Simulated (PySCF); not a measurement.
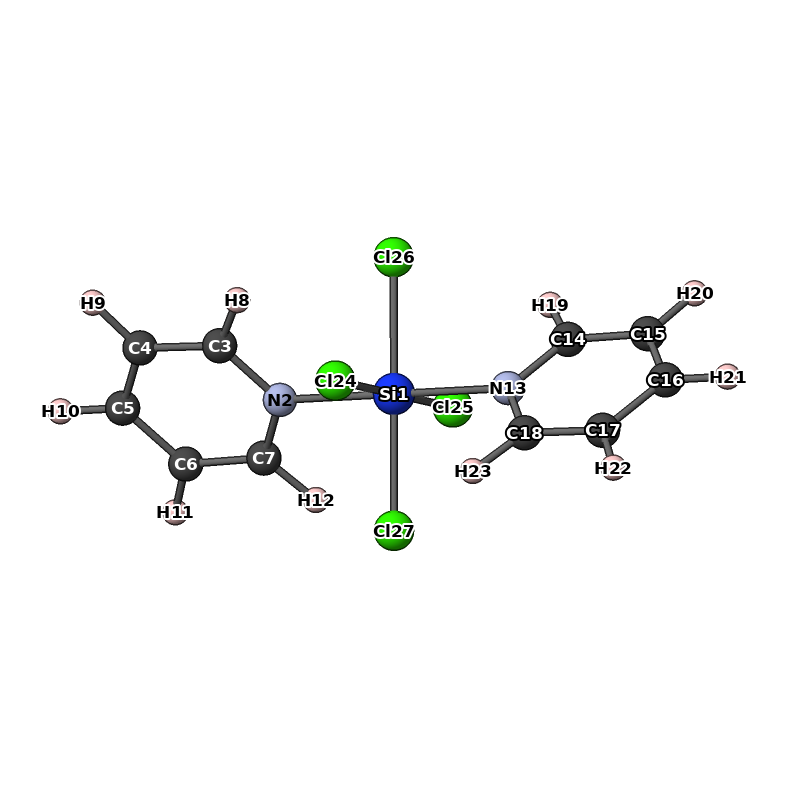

The questions are on isotropic NMR shieldings of the H atoms. The computed structure is the end point of a PBE0-D3(BJ)/def2-SVP optimisation. No frequency run is at hand to confirm it as a minimum. Level of theory: GIAO ωB97X-D/pcSseg-1 NMR shielding, non-relativistic, gas phase (PySCF 2.14.0).

List the isotropic NMR shieldings of the H atoms.

```json
{"atom": "H8", "σ (ppm)": "21.32"}
{"atom": "H9", "σ (ppm)": "23.92"}
{"atom": "H10", "σ (ppm)": "23.40"}
{"atom": "H11", "σ (ppm)": "23.92"}
{"atom": "H12", "σ (ppm)": "21.32"}
{"atom": "H19", "σ (ppm)": "21.32"}
{"atom": "H20", "σ (ppm)": "23.92"}
{"atom": "H21", "σ (ppm)": "23.40"}
{"atom": "H22", "σ (ppm)": "23.92"}
{"atom": "H23", "σ (ppm)": "21.32"}
```

Cost: the wB97X-D/pcSseg-1 NMR shielding run behind this (27 atoms in its input) needed 2.6 min (wall time) on 2 threads of Intel Xeon 6975P-C, with a peak memory of 3.4 GiB. The host was shared, so the time is rough.
